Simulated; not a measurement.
## SiH₃O₃: geometry relaxation (part 1 of 2)

- system: SiH₃O₃, multiplicity 2
- method: r2SCAN/def2-SVP, UKS

Figures and captions count atoms from 1; the log counts them from 0 in places.

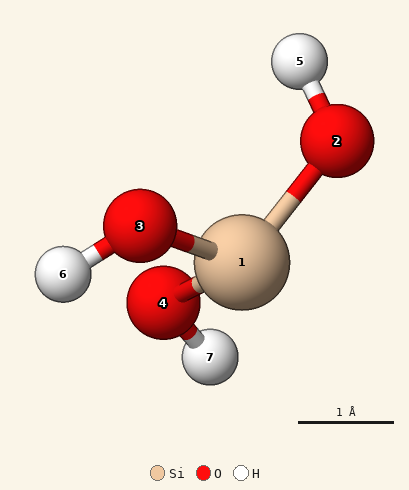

**Figure 1.** The input geometry (ball-and-stick view, seen at a tilt; atoms are numbered from 1 in the order of the input). Bond lengths as drawn: H–O 0.96 Å and O–Si 1.62 to 1.64 Å.

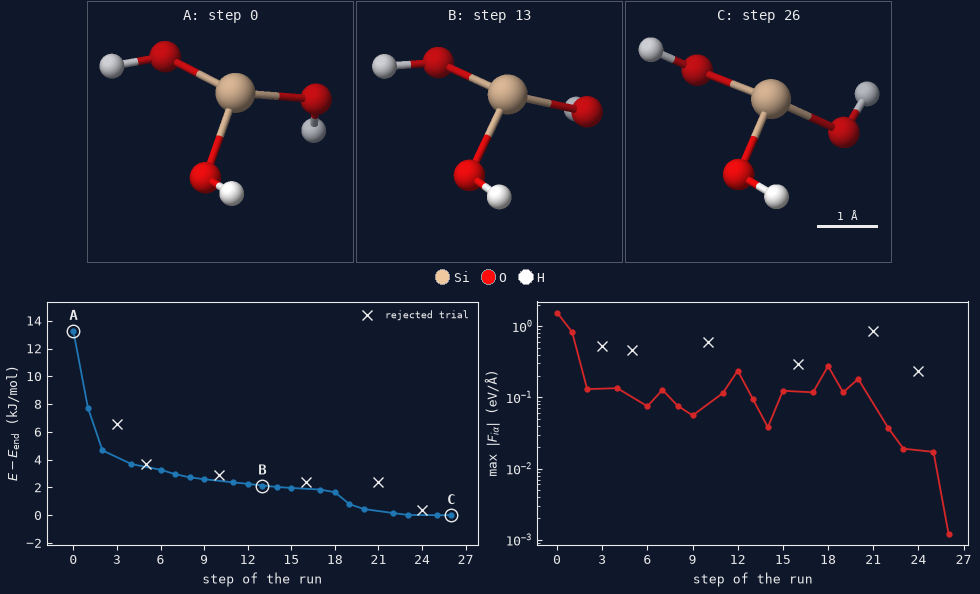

**Figure 2.** Frames of the relaxation (ball-and-stick view, seen at a tilt) above the curves, on which the letters mark them (the first geometry is step 0 here and step 1 in the log).

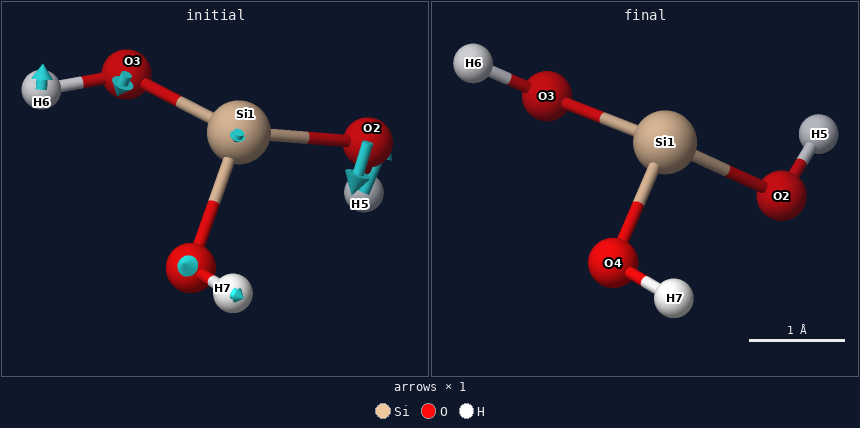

**Figure 3.** Before (left) and after (right) the relaxation, at one scale (ball-and-stick view, seen at a tilt). The teal arrows give the displacements, at true length. The atom that moves furthest after the best rigid fit is H5 (0.67 Å). Largest moves by element: H 0.67 Å, O 0.60 Å, Si 0.14 Å. Among the contacts that change: Si1–O3 1.622 → 1.663 Å, Si1–O4 1.630 → 1.663 Å, Si1–O2 1.640 → 1.663 Å, O2–H5 0.958 → 0.965 Å. Among the angles that change: O2–Si1–O4 113.7° → 107.9°. After 26 geometry steps the energy has fallen by 13.3 kJ/mol. The largest force component goes from 1.6 to 0.0012 eV/Å. The line search rejected the trial steps at points 3, 5, 10, 16, 21, 24 (counted from 0) and went back. (Atoms are counted from 1 in the order of the input.)

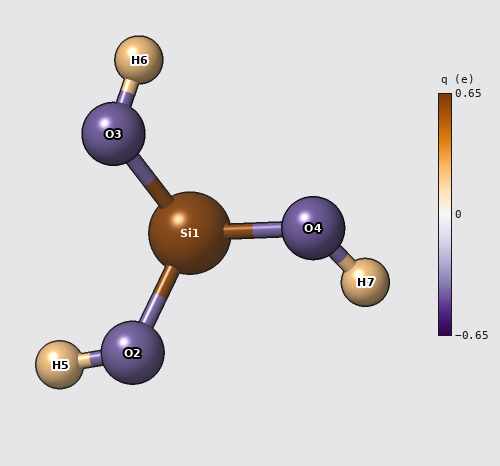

**Figure 4.** Mulliken charges, as the colour of each atom (ball-and-stick view, seen on its broad side; atoms are numbered from 1 in the order of the input; Mulliken charges depend strongly on the basis). By element: Si +0.62, O −0.42 and H +0.21 e.

The input that produced these results follows, with the program's output.

### The input
```yaml
crystal:
  periodic: [false, false, false]
  atoms:
    - {symbol: Si, position_ang: [1.132590, 0.243100, 0.919230]}
    - {symbol: O, position_ang: [0.783030, 1.812660, 0.597270]}
    - {symbol: O, position_ang: [2.730280, 0.115100, 1.165410]}
    - {symbol: O, position_ang: [0.368200, -0.341800, 2.234310]}
    - {symbol: H, position_ang: [1.023560, 2.464470, 1.256880]}
    - {symbol: H, position_ang: [3.031800, -0.654930, 1.649410]}
    - {symbol: H, position_ang: [-0.530270, -0.644320, 2.063930]}
basis:
  gaussian: {orbitals: def2-SVP}
magnetization: {spin_polarized: true, initial_magnetization: 1}
hamiltonian: {xc: r2scan}
relax: {}
```

Command:
```bash
dft run run.yaml --threads 8 --pin off --max-ram 17400MiB --events-out events.jsonl --progress --plain --runs-dir runs
```

### What the program printed
```
The last accepted step is kept in runs//last_step.txt (removed where the run ends without a failure and the disk answers)
Functional definition: r2SCAN
  name "r2SCAN"
  parameter k0 = 0.174
  parameter k1 = 0.065
  parameter a1 = 4.9479
  exchange = r2scan_x(k0 = k0, k1 = k1, a1 = a1)
  correlation = r2scan_c
799 factors; their error is unknown
mean field evaluation 1: about -14046.9867 eV, gradient 5.8e1 eV
mean field evaluation 2: about -14023.2094 eV, gradient 9.7e1 eV
mean field evaluation 4: about -14058.5167 eV, gradient 3.7e0 eV
mean field evaluation 8: about -14058.5741 eV, gradient 4.0e-2 eV
mean field evaluation 16: about -14058.5307 eV, gradient 2.4e-5 eV
mean field -14058.53069183 eV, -516.6414737105 hartree, gradient 2.4e-5 eV, S^2 0.752004; 0 other end points of the search recorded, 0 dependent functions left out
the calculation of the forces begins
reference -14058.53070228 eV, -516.6414740945 hartree; 21, 20 occupied and 54, 55 virtual orbitals, 799 factors
relax step   1: F+E_penalty+E_count = -14058.53069183 eV  Δ(F+E_penalty+E_count) = +0.000e0 eV  max|allowed force component| = 1.557e0 eV/Å  Δτ_max = 0.0000 Å  (29 SCF iters, accepted)
these checks for a lower state are left out or cut short: starts, cluster_reference, orbital_swaps, neighbouring_geometries, increment
799 factors; their error is unknown
mean field -14058.58783895 eV, -516.6435738285 hartree, gradient 9.2e-6 eV, S^2 0.752096; 0 other end points of the search recorded, 0 dependent functions left out
[... from here on the field's lines of each further geometry are left out, up to the last ...]
relax step   2: F+E_penalty+E_count = -14058.58783895 eV  Δ(F+E_penalty+E_count) = -5.715e-2 eV  max|allowed force component| = 8.291e-1 eV/Å  Δτ_max = 0.0226 Å  (33 SCF iters, accepted)
relax step   3: F+E_penalty+E_count = -14058.61976667 eV  Δ(F+E_penalty+E_count) = -3.193e-2 eV  max|allowed force component| = 1.308e-1 eV/Å  Δτ_max = 0.0429 Å  (33 SCF iters, accepted)
relax step   4: F+E_penalty+E_count = -14058.59978096 eV  Δ(F+E_penalty+E_count) = +1.999e-2 eV  max|allowed force component| = 5.230e-1 eV/Å  Δτ_max = 0.1519 Å  (34 SCF iters, rejected (line search))
relax step   5: F+E_penalty+E_count = -14058.62998528 eV  Δ(F+E_penalty+E_count) = -1.022e-2 eV  max|allowed force component| = 1.349e-1 eV/Å  Δτ_max = 0.0734 Å  (32 SCF iters, accepted)
relax step   6: F+E_penalty+E_count = -14058.62976382 eV  Δ(F+E_penalty+E_count) = +2.215e-4 eV  max|allowed force component| = 4.563e-1 eV/Å  Δτ_max = 0.0922 Å  (32 SCF iters, rejected (line search))
relax step   7: F+E_penalty+E_count = -14058.63420963 eV  Δ(F+E_penalty+E_count) = -4.224e-3 eV  max|allowed force component| = 7.521e-2 eV/Å  Δτ_max = 0.0450 Å  (32 SCF iters, accepted)
relax step   8: F+E_penalty+E_count = -14058.63747276 eV  Δ(F+E_penalty+E_count) = -3.263e-3 eV  max|allowed force component| = 1.277e-1 eV/Å  Δτ_max = 0.0488 Å  (32 SCF iters, accepted)
relax step   9: F+E_penalty+E_count = -14058.63984346 eV  Δ(F+E_penalty+E_count) = -2.371e-3 eV  max|allowed force component| = 7.673e-2 eV/Å  Δτ_max = 0.0398 Å  (30 SCF iters, accepted)
relax step  10: F+E_penalty+E_count = -14058.64124777 eV  Δ(F+E_penalty+E_count) = -1.404e-3 eV  max|allowed force component| = 5.581e-2 eV/Å  Δτ_max = 0.0263 Å  (28 SCF iters, accepted)
relax step  11: F+E_penalty+E_count = -14058.63791715 eV  Δ(F+E_penalty+E_count) = +3.331e-3 eV  max|allowed force component| = 6.001e-1 eV/Å  Δτ_max = 0.1293 Å  (33 SCF iters, rejected (line search))
relax step  12: F+E_penalty+E_count = -14058.64361770 eV  Δ(F+E_penalty+E_count) = -2.370e-3 eV  max|allowed force component| = 1.145e-1 eV/Å  Δτ_max = 0.0646 Å  (33 SCF iters, accepted)
relax step  13: F+E_penalty+E_count = -14058.64468121 eV  Δ(F+E_penalty+E_count) = -1.064e-3 eV  max|allowed force component| = 2.374e-1 eV/Å  Δτ_max = 0.0514 Å  (32 SCF iters, accepted)
relax step  14: F+E_penalty+E_count = -14058.64599142 eV  Δ(F+E_penalty+E_count) = -1.310e-3 eV  max|allowed force component| = 9.538e-2 eV/Å  Δτ_max = 0.0125 Å  (30 SCF iters, accepted)
relax step  15: F+E_penalty+E_count = -14058.64703405 eV  Δ(F+E_penalty+E_count) = -1.043e-3 eV  max|allowed force component| = 3.808e-2 eV/Å  Δτ_max = 0.0306 Å  (29 SCF iters, accepted)
relax step  16: F+E_penalty+E_count = -14058.64777274 eV  Δ(F+E_penalty+E_count) = -7.387e-4 eV  max|allowed force component| = 1.241e-1 eV/Å  Δτ_max = 0.0533 Å  (32 SCF iters, accepted)
relax step  17: F+E_penalty+E_count = -14058.64336310 eV  Δ(F+E_penalty+E_count) = +4.410e-3 eV  max|allowed force component| = 2.919e-1 eV/Å  Δτ_max = 0.0888 Å  (33 SCF iters, rejected (line search))
relax step  18: F+E_penalty+E_count = -14058.64899840 eV  Δ(F+E_penalty+E_count) = -1.226e-3 eV  max|allowed force component| = 1.179e-1 eV/Å  Δτ_max = 0.0443 Å  (31 SCF iters, accepted)
relax step  19: F+E_penalty+E_count = -14058.65095638 eV  Δ(F+E_penalty+E_count) = -1.958e-3 eV  max|allowed force component| = 2.751e-1 eV/Å  Δτ_max = 0.1000 Å  (33 SCF iters, accepted)
relax step  20: F+E_penalty+E_count = -14058.65985806 eV  Δ(F+E_penalty+E_count) = -8.902e-3 eV  max|allowed force component| = 1.179e-1 eV/Å  Δτ_max = 0.1500 Å  (34 SCF iters, accepted)
relax step  21: F+E_penalty+E_count = -14058.66353880 eV  Δ(F+E_penalty+E_count) = -3.681e-3 eV  max|allowed force component| = 1.818e-1 eV/Å  Δτ_max = 0.1541 Å  (33 SCF iters, accepted)
relax step  22: F+E_penalty+E_count = -14058.64342941 eV  Δ(F+E_penalty+E_count) = +2.011e-2 eV  max|allowed force component| = 8.469e-1 eV/Å  Δτ_max = 0.0688 Å  (31 SCF iters, rejected (line search))
relax step  23: F+E_penalty+E_count = -14058.66648040 eV  Δ(F+E_penalty+E_count) = -2.942e-3 eV  max|allowed force component| = 3.716e-2 eV/Å  Δτ_max = 0.0342 Å  (28 SCF iters, accepted)
relax step  24: F+E_penalty+E_count = -14058.66790315 eV  Δ(F+E_penalty+E_count) = -1.423e-3 eV  max|allowed force component| = 1.906e-2 eV/Å  Δτ_max = 0.0416 Å  (32 SCF iters, accepted)
relax step  25: F+E_penalty+E_count = -14058.66446799 eV  Δ(F+E_penalty+E_count) = +3.435e-3 eV  max|allowed force component| = 2.322e-1 eV/Å  Δτ_max = 0.0185 Å  (28 SCF iters, rejected (line search))
relax step  26: F+E_penalty+E_count = -14058.66807420 eV  Δ(F+E_penalty+E_count) = -1.711e-4 eV  max|allowed force component| = 1.717e-2 eV/Å  Δτ_max = 0.0092 Å  (29 SCF iters, accepted)
the calculation of the forces begins
reference -14058.66814797 eV, -516.6465251303 hartree; 21, 20 occupied and 54, 55 virtual orbitals, 799 factors
relax step  27: F+E_penalty+E_count = -14058.66813799 eV  Δ(F+E_penalty+E_count) = -6.379e-5 eV  max|allowed force component| = 1.220e-3 eV/Å  Δτ_max = 0.0112 Å  (29 SCF iters, accepted)
799 factors; their error is unknown
mean field evaluation 192: about -14058.6681 eV, gradient 1.7e-2 eV
mean field -14058.66813799 eV, -516.6465247637 hartree, gradient 7.0e-5 eV, S^2 0.752426; 1 other end points of the search recorded, 0 dependent functions left out
the calculation of the forces begins
reference -14058.66814797 eV, -516.6465251303 hartree; 21, 20 occupied and 54, 55 virtual orbitals, 799 factors
Total energy: -14058.66814797 eV, -516.6465251303 hartree
Atom 0 at     1.168530     0.290559     1.045987 Å, force     0.000093     0.000133     0.000021 eV/Å
Atom 1 at     0.688419     1.878966     1.157989 Å, force    -0.000343    -0.000860     0.000477 eV/Å
Atom 2 at     2.765921     0.208532     1.501840 Å, force    -0.000312    -0.000000     0.000220 eV/Å
Atom 3 at     0.278958    -0.590827     2.140529 Å, force     0.001220     0.000189    -0.000149 eV/Å
Atom 4 at     1.149114     2.495823     0.575860 Å, force    -0.000698     0.000537    -0.000343 eV/Å
Atom 5 at     3.160878    -0.671926     1.482947 Å, force     0.000205    -0.000889     0.000193 eV/Å
Atom 6 at    -0.672630    -0.616847     1.981287 Å, force    -0.000165     0.000892    -0.000418 eV/Å
Dipole moment:    -0.044531    -0.130532    -0.342778 e Å
```

### Trajectory as extended XYZ (Å, eV, eV/Å), 27 frames, from step=1 to step=27
```
7
Properties=species:S:1:pos:R:3:forces:R:3 step=1 energy=-14058.53069
Si    1.1326    0.2431    0.9192   -0.6201   0.0139  -1.5568
O     0.7830    1.8127    0.5973   -0.2507   0.2499  -0.4021
O     2.7303    0.1151    1.1654    1.1820   0.2309   0.2576
O     0.3682   -0.3418    2.2343   -0.5072  -0.5341   1.1403
H     1.0236    2.4645    1.2569    0.1697   0.3548   0.3178
H     3.0318   -0.6549    1.6494    0.1356  -0.3007   0.1388
H    -0.5303   -0.6443    2.0639   -0.1094  -0.0146   0.1044
7
Properties=species:S:1:pos:R:3:forces:R:3 step=2 energy=-14058.58784
Si    1.1260    0.2381    0.8982   -0.3260   0.0671  -0.8291
O     0.7766    1.8194    0.5933   -0.1370   0.2431  -0.1440
O     2.7368    0.1268    1.1784    0.7064   0.0627   0.2246
O     0.3634   -0.3577    2.2327   -0.2998  -0.3527   0.6053
H     1.0382    2.4709    1.2560    0.0848   0.0470   0.0596
H     3.0425   -0.6570    1.6479    0.0075  -0.0824   0.0077
H    -0.5443   -0.6463    2.0799   -0.0358   0.0152   0.0759
7
Properties=species:S:1:pos:R:3:forces:R:3 step=3 energy=-14058.61977
Si    1.1166    0.2355    0.8737    0.0439   0.0356   0.1146
O     0.7575    1.8289    0.5923   -0.0355   0.0836   0.0395
O     2.7441    0.1550    1.2098    0.0288  -0.0276   0.0470
O     0.3580   -0.3973    2.2280   -0.0431  -0.0695  -0.0811
H     1.0783    2.4744    1.2417    0.0204  -0.1308  -0.0922
H     3.0525   -0.6559    1.6370   -0.0793   0.0629  -0.0515
H    -0.5679   -0.6462    2.1039    0.0648   0.0457   0.0236
7
Properties=species:S:1:pos:R:3:forces:R:3 step=4 energy=-14058.59978 accepted=F
Si    1.1219    0.2584    0.9293   -0.1647  -0.4138  -0.3901
O     0.6769    1.8361    0.6335    0.3303   0.0172   0.5230
O     2.7590    0.2117    1.2620   -0.3927   0.2239   0.0633
O     0.3554   -0.5342    2.2024    0.1257   0.3589  -0.0857
H     1.1921    2.4886    1.1421   -0.1503  -0.0928  -0.1733
H     3.0388   -0.6452    1.6029    0.1199  -0.0983   0.0880
H    -0.6049   -0.6212    2.1143    0.1318   0.0049  -0.0252
7
Properties=species:S:1:pos:R:3:forces:R:3 step=5 energy=-14058.62998
Si    1.1139    0.2373    0.8823    0.0225  -0.0298   0.0442
O     0.7176    1.8271    0.6152   -0.0454  -0.1126   0.0126
O     2.7419    0.1882    1.2358   -0.1133   0.0388  -0.0153
O     0.3627   -0.4548    2.2132    0.1349   0.0674  -0.0846
H     1.1409    2.4661    1.2042    0.0765   0.0564   0.0282
H     3.0419   -0.6422    1.6264    0.0152  -0.0048   0.0185
H    -0.5798   -0.6275    2.1093   -0.0906  -0.0154  -0.0037
```

The run behind this (7 atoms in its input) took 9.3 s of wall time on 8 threads of AMD EPYC 9R45 (Zen 5). The host was shared, and the program was a development build.
